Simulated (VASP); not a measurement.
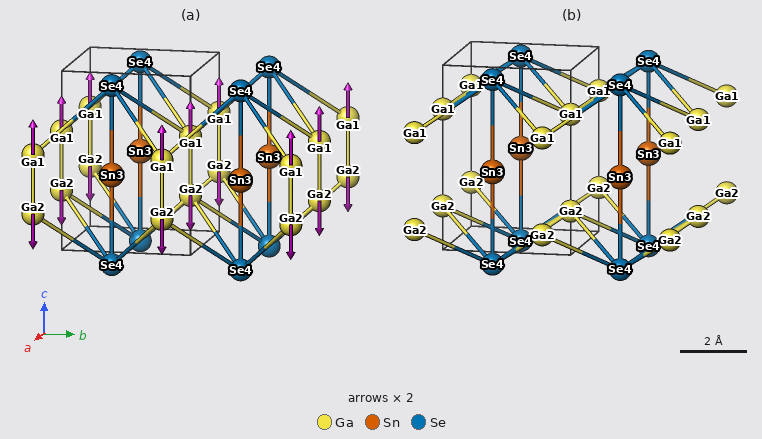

The structure of solid Ga$_{2}$SnSe (a generated structure, set up in P4/mmm) before (left) and after (right) a relaxation, at one scale. The purple arrows give the displacements (the part carried along by the change of the cell is left out), 2 times their true length.

Style: ball-and-stick. Shown: the cell of the calculation, repeated 2 × 2 × 1 with one cell outlined, slightly off an axis.

The run lets cell and atoms move.

Theory: VASP, Kohn-Sham DFT of a periodic cell, PBE, VASP PAW PBE potentials, recommended.

Input file:
```
SYSTEM = Ga2SnSe
PREC = Normal ; ENCUT = 520
EDIFF = 1E-4 ; ISMEAR = 0
SIGMA = 0.15 ; LREAL = .False.
LASPH = .True. ; NELM = 60
ALGO = Fast ; ISIF = 3
LWAVE = .False. ; LCHARG = .False.
GGA = PE ; IBRION = 2
NSW = 24 ; EDIFFG = -0.08
```

Launched with:
```bash
cat potpaw_PBE.64/Ga_d/POTCAR potpaw_PBE.64/Sn_d/POTCAR potpaw_PBE.64/Se/POTCAR > POTCAR
mpirun -np 1 vasp_std > vasp.out
```

**Describe what moved and what it gained.**

After 17 geometry steps the energy has fallen by 4.049 eV per cell of the calculation. Largest force component: 14 eV/Å at the start, 0.037 eV/Å at the end. The pressure goes from 16.16 to 0.32 GPa. The largest moves relative to the cell, 0.56 Å, are those of Ga1 and Ga2. Ga1 goes along +c. Sn and Se stay in place. Cell: a = b 4.061 → 4.025 Å (−0.9 %), c 5.602 → 5.778 Å (+3.1 %). Volume +1.3 %. Some distances before and after: Ga1–Ga2 1.855 → 3.032 Å, Ga1–Se4 3.429 → 3.160 Å, Sn3–Se4 2.801 → 2.889 Å. Near contacts open: Ga1–Ga2 (1.86 → 3.03 Å). The space group stays P4/mmm (No. 123).

Run time: the PBE cell relaxation behind this (4 atoms in its input) needed 2.3 min (wall time) on one MPI rank of Intel Xeon 6975P-C (Granite Rapids). The host was shared with other jobs.
